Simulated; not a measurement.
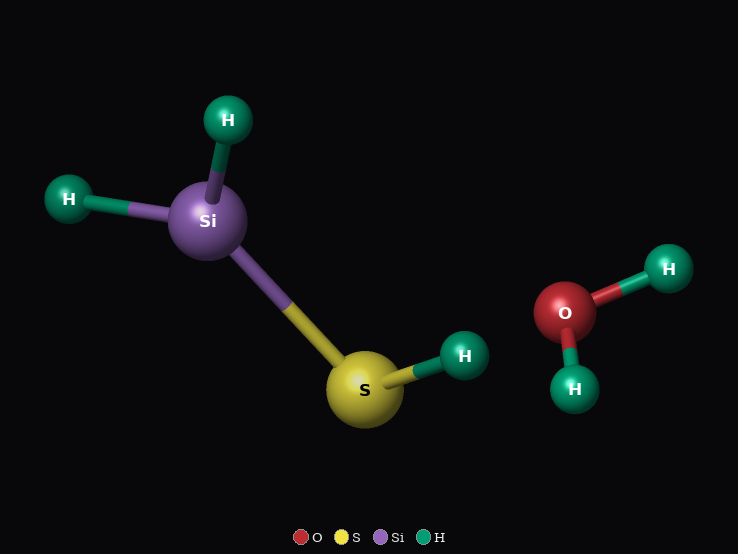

The species has charge +1 and is a spin singlet. The geometry was computed by an optimisation with PBE0-D4/def2-TZVP. No frequency run is at hand to confirm it as a minimum. Method: RKS PBE-D4/def2-TZVPP.

Q: Estimate the dispersion correction.

A: −11.5 kJ/mol.

Timing: the PBE-D4/def2-TZVPP run behind this (8 atoms in its input) took 1.8 s of wall time on 2 threads of Intel Xeon Platinum 8375C. The host was shared with other jobs. The program was a development build.
